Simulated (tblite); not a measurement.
## Geometry relaxation, with input and output: CH$_{7}$Si (charge −1)

The run: geometry relaxation of CH$_{7}$Si, charge −1, SMILES C[SiH4-]. Method and program: GFN2-xTB geometry optimisation, gas phase (tblite 0.8.0).

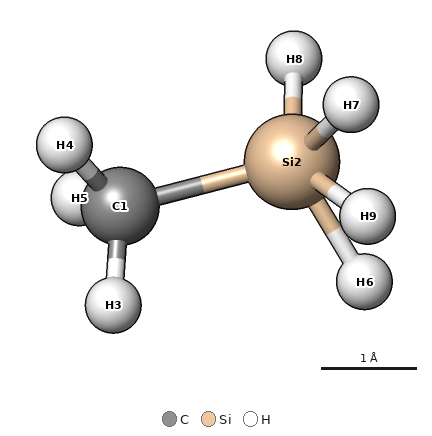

**Figure 1.** The input geometry (ball-and-stick view, seen at a tilt; atoms are numbered from 1 in the order of the input).

Input:
```
{"job": {"xc": "GFN2-xTB", "basis": "xTB", "kind": "relax"}, "charge": -1, "multiplicity": 1}
C      1.145000    -0.118200     0.020400
Si    -0.678100     0.296500     0.084500
H      1.269700    -1.175300     0.287500
H      1.600500     0.064300    -0.969400
H      1.671400     0.508900     0.751500
H     -1.311700    -0.700900     0.977200
H     -1.466300     0.166000    -1.115000
H     -0.686300     1.743600     0.329900
H     -1.530700    -0.778800    -0.391800
```

The first line tells a small driver script what to run in tblite; the rest is the geometry in Å.

Machine: 1 CPU thread, shared host.

Launch command:
```bash
OMP_NUM_THREADS=1 python <driver script> task.json out
```

What the program printed:
```
step      E/eV     max force
  0    -200.82092    8.524
  1    -202.98774    5.470
  2    -205.09465    2.489
  3    -205.81229    1.395
  4    -205.98631    0.984
  5    -206.04854    0.818
  6    -206.13580    0.693
  7    -206.22890    0.630
  8    -206.27326    0.454
  9    -206.28794    0.347
 10    -206.29770    0.334
 11    -206.30969    0.260
 12    -206.32110    0.201
 13    -206.32698    0.204
 14    -206.32968    0.161
 15    -206.33172    0.122
 16    -206.33402    0.108
 17    -206.33594    0.122
 18    -206.33758    0.110
 19    -206.33909    0.115
 20    -206.34036    0.107
 21    -206.34104    0.060
 22    -206.34127    0.033
 23    -206.34138    0.028
 24    -206.34148    0.033
 25    -206.34158    0.039
 26    -206.34166    0.026
 27    -206.34170    0.013
 28    -206.34172    0.013
 29    -206.34174    0.019
 30    -206.34178    0.028
 31    -206.34184    0.031
 32    -206.34190    0.022
 33    -206.34195    0.014
 34    -206.34197    0.013
 35    -206.34199    0.016
 36    -206.34203    0.018
 37    -206.34208    0.022
 38    -206.34214    0.025
 39    -206.34220    0.025
 40    -206.34228    0.030
 41    -206.34240    0.032
 42    -206.34255    0.026
 43    -206.34266    0.026
 44    -206.34275    0.026
 45    -206.34284    0.027
 46    -206.34300    0.034
 47    -206.34323    0.036
 48    -206.34341    0.025
 49    -206.34347    0.015
 50    -206.34349    0.011
 51    -206.34349    0.008
 52    -206.34349    0.002
 53    -206.24881    1.398
 54    -206.30761    0.792
 55    -206.33840    0.509
 56    -206.34149    0.238
 57    -206.34313    0.114
 58    -206.34342    0.071
 59    -206.34359    0.020
 60    -206.34362    0.020
 61    -206.34369    0.029
 62    -206.34373    0.020
 63    -206.34375    0.011
 64    -206.34376    0.009
 65    -206.34377    0.013
 66    -206.34378    0.015
 67    -206.34379    0.009
 68    -206.34379    0.006
 69    -206.34380    0.006
 70    -206.34380    0.009
 71    -206.34380    0.007
 72    -206.34381    0.004
 73    -206.34381    0.002
```

Trajectory as extended XYZ (Å, eV, eV/Å), 12 frames, from step=0 to step=73:
```
9
Properties=species:S:1:pos:R:3:forces:R:3 step=0 energy=-200.82092
C     1.1450   -0.1182    0.0204    0.2070  -0.2160  -0.1360
Si   -0.6781    0.2965    0.0845   -1.8130  -1.5470  -0.7130
H     1.2697   -1.1753    0.2875    0.2340   0.4510  -0.1620
H     1.6005    0.0643   -0.9694   -0.3030  -0.1500   0.4630
H     1.6714    0.5089    0.7515   -0.0220  -0.3390  -0.2400
H    -1.3117   -0.7009    0.9772    1.1270   1.9570   5.0550
H    -1.4663    0.1660   -1.1150    0.7420   6.9310  -4.5630
H    -0.6863    1.7436    0.3299    0.4970   1.3830   0.9810
H    -1.5307   -0.7788   -0.3918   -0.6690  -8.4700  -0.6840
9
Properties=species:S:1:pos:R:3:forces:R:3 step=6 energy=-206.13580
C     1.0673   -0.1389    0.0044    0.0910  -0.1900  -0.0970
Si   -0.8420    0.1107   -0.0253    0.1880   0.3290   0.2290
H     1.3030   -1.1668    0.2690   -0.0390  -0.1420  -0.0690
H     1.5519    0.0507   -0.9537   -0.2310  -0.0230  -0.1240
H     1.6169    0.4784    0.7255   -0.4820  -0.0010  -0.0670
H    -1.1827   -0.3634    1.4121   -0.0150   0.4480  -0.3960
H    -1.3450    0.7018   -1.3683    0.2290  -0.3530   0.3130
H    -0.6828    1.7124    0.4375   -0.2310  -0.5530   0.1410
H    -1.4730   -1.3790   -0.5263    0.4900   0.4850   0.0690
9
Properties=species:S:1:pos:R:3:forces:R:3 step=13 energy=-206.32698
C     1.0572   -0.1783   -0.0220   -0.1350   0.0250   0.0010
Si   -0.8220    0.1315   -0.0044   -0.0150   0.0290   0.0450
H     1.2990   -1.2084    0.2368   -0.0060   0.1050  -0.0410
H     1.4944    0.0344   -0.9966   -0.0270  -0.0070   0.0990
H     1.5226    0.4752    0.7130    0.1260  -0.1110  -0.1160
H    -1.2196   -0.2661    1.4157   -0.0580   0.0030  -0.0270
H    -1.2799    0.6657   -1.3659    0.0970   0.0510   0.0270
H    -0.7332    1.6351    0.4965   -0.0440   0.0050  -0.0260
H    -1.3050   -1.2832   -0.4982    0.0620  -0.0990   0.0370
9
Properties=species:S:1:pos:R:3:forces:R:3 step=19 energy=-206.33909
C     1.0438   -0.1741   -0.0230    0.0710   0.0040   0.0080
Si   -0.8296    0.1425    0.0100    0.0850  -0.0730  -0.0260
H     1.2863   -1.2045    0.2213   -0.0400  -0.0250  -0.0030
H     1.4732    0.0346   -0.9988   -0.0450   0.0130  -0.0500
H     1.5589    0.4570    0.6942    0.0280   0.0360   0.0400
H    -1.2569   -0.2661    1.4128   -0.0430   0.0540   0.0360
H    -1.2415    0.6696   -1.3622    0.0000   0.0090  -0.0120
H    -0.7562    1.6429    0.4987   -0.0260   0.0280   0.0400
H    -1.2644   -1.2959   -0.4781   -0.0300  -0.0460  -0.0330
9
Properties=species:S:1:pos:R:3:forces:R:3 step=26 energy=-206.34166
C     1.0498   -0.1720   -0.0218    0.0040  -0.0040  -0.0020
Si   -0.8236    0.1387    0.0134   -0.0240   0.0060  -0.0080
H     1.2820   -1.2059    0.2158    0.0130  -0.0170   0.0060
H     1.4610    0.0364   -1.0053    0.0040   0.0090  -0.0140
H     1.5748    0.4557    0.6924    0.0040   0.0110   0.0060
H    -1.2758   -0.2537    1.4131   -0.0130   0.0010  -0.0010
H    -1.2299    0.6659   -1.3603    0.0000   0.0020   0.0090
H    -0.7654    1.6466    0.5083    0.0120  -0.0050  -0.0010
H    -1.2594   -1.3058   -0.4807    0.0020  -0.0030   0.0040
9
Properties=species:S:1:pos:R:3:forces:R:3 step=33 energy=-206.34195
C     1.0513   -0.1737   -0.0224   -0.0010   0.0080   0.0030
Si   -0.8242    0.1366    0.0142    0.0030   0.0010   0.0030
H     1.2919   -1.2066    0.2154   -0.0090   0.0080  -0.0080
H     1.4595    0.0395   -1.0068   -0.0040  -0.0120   0.0020
H     1.5751    0.4579    0.6899   -0.0020   0.0000   0.0070
H    -1.2932   -0.2496    1.4099    0.0020   0.0000  -0.0090
H    -1.2325    0.6666   -1.3561   -0.0070  -0.0050   0.0050
H    -0.7552    1.6447    0.5099    0.0100   0.0040   0.0000
H    -1.2591   -1.3093   -0.4792    0.0100  -0.0030  -0.0030
9
Properties=species:S:1:pos:R:3:forces:R:3 step=39 energy=-206.34220
C     1.0515   -0.1719   -0.0216    0.0010  -0.0130  -0.0050
Si   -0.8240    0.1358    0.0148    0.0120   0.0010   0.0030
H     1.2939   -1.2048    0.2127   -0.0080  -0.0080   0.0200
H     1.4568    0.0377   -1.0080    0.0060   0.0220   0.0100
H     1.5742    0.4604    0.6914    0.0040  -0.0120  -0.0210
H    -1.3089   -0.2459    1.4024   -0.0010   0.0040  -0.0010
H    -1.2417    0.6654   -1.3483   -0.0190  -0.0010  -0.0020
H    -0.7383    1.6459    0.5115   -0.0060   0.0070   0.0020
H    -1.2500   -1.3165   -0.4800    0.0110   0.0000  -0.0070
9
Properties=species:S:1:pos:R:3:forces:R:3 step=46 energy=-206.34300
C     1.0545   -0.1730   -0.0207    0.0010   0.0000   0.0030
Si   -0.8195    0.1362    0.0157   -0.0260   0.0090  -0.0200
H     1.2924   -1.2060    0.2156    0.0190  -0.0160  -0.0050
H     1.4570    0.0402   -1.0068    0.0150  -0.0140  -0.0160
H     1.5807    0.4586    0.6887    0.0150   0.0090   0.0230
H    -1.3482   -0.2348    1.3804   -0.0030   0.0130   0.0180
H    -1.2839    0.6608   -1.3260   -0.0130   0.0200   0.0040
H    -0.7035    1.6553    0.5145   -0.0130  -0.0100  -0.0040
H    -1.2160   -1.3313   -0.4865    0.0050  -0.0120  -0.0030
9
Properties=species:S:1:pos:R:3:forces:R:3 step=53 energy=-206.24881
C     1.0662   -0.1775   -0.0216    0.5130   0.0900  -0.1500
Si   -0.8244    0.1395    0.0014    0.1940  -0.1030   0.2270
H     1.3054   -1.2755   -0.0602   -0.0730   1.1610   0.0020
H     1.5099    0.3287   -0.9351   -0.3050  -0.6910   1.1760
H     1.5411    0.2611    0.9012   -0.3200  -0.4960  -1.0690
H    -1.3471   -0.0928    1.4120    0.0230   0.0470  -0.1700
H    -1.3381    0.5472   -1.3580    0.0050  -0.0100   0.0410
H    -0.6533    1.7051    0.3669   -0.0370  -0.0980  -0.0470
H    -1.2259   -1.3866   -0.3455    0.0010   0.1000  -0.0100
9
Properties=species:S:1:pos:R:3:forces:R:3 step=59 energy=-206.34359
C     1.0585   -0.1734   -0.0235    0.0170   0.0020  -0.0030
Si   -0.8176    0.1357    0.0091    0.0050  -0.0010   0.0090
H     1.3067   -1.2308   -0.0629   -0.0140  -0.0020  -0.0070
H     1.5082    0.3019   -0.8914    0.0100  -0.0010  -0.0010
H     1.5368    0.2436    0.8588    0.0070   0.0050  -0.0030
H    -1.3456   -0.0895    1.4020   -0.0170   0.0040   0.0100
H    -1.3339    0.5443   -1.3491    0.0020  -0.0020  -0.0010
H    -0.6555    1.6960    0.3637   -0.0110  -0.0110  -0.0020
H    -1.2236   -1.3785   -0.3457    0.0010   0.0070  -0.0010
9
Properties=species:S:1:pos:R:3:forces:R:3 step=66 energy=-206.34378
C     1.0599   -0.1723   -0.0244    0.0130  -0.0010  -0.0010
Si   -0.8168    0.1361    0.0107   -0.0140   0.0020   0.0040
H     1.3036   -1.2307   -0.0645   -0.0010  -0.0010  -0.0030
H     1.5118    0.3014   -0.8924   -0.0050  -0.0020   0.0030
H     1.5404    0.2432    0.8576    0.0010  -0.0010  -0.0020
H    -1.3510   -0.0886    1.4040    0.0010   0.0010  -0.0070
H    -1.3321    0.5435   -1.3493    0.0050  -0.0010   0.0000
H    -0.6594    1.6934    0.3642   -0.0020   0.0040   0.0030
H    -1.2225   -1.3767   -0.3447    0.0030  -0.0010   0.0030
9
Properties=species:S:1:pos:R:3:forces:R:3 step=73 energy=-206.34381
C     1.0601   -0.1724   -0.0244    0.0000   0.0010  -0.0010
Si   -0.8170    0.1365    0.0112   -0.0010   0.0000   0.0010
H     1.3028   -1.2310   -0.0657    0.0000   0.0010   0.0010
H     1.5110    0.3013   -0.8927   -0.0020   0.0010  -0.0010
H     1.5421    0.2426    0.8570   -0.0010  -0.0020   0.0000
H    -1.3529   -0.0881    1.4029   -0.0010   0.0010   0.0020
H    -1.3300    0.5431   -1.3496    0.0020   0.0000   0.0010
H    -0.6612    1.6946    0.3656    0.0010  -0.0010  -0.0010
H    -1.2212   -1.3771   -0.3432    0.0000  -0.0010  -0.0010
```

Key numbers:

- outcome: converged
- total energy: −206.3438 eV
- peak memory: 0.18 GiB

Time and hardware: the GFN2-xTB geometry optimisation behind this (9 atoms in its input) needed 0.04 s of wall time on one thread of Intel Xeon Platinum 8488C. The machine was shared with other jobs, which can slow a run.
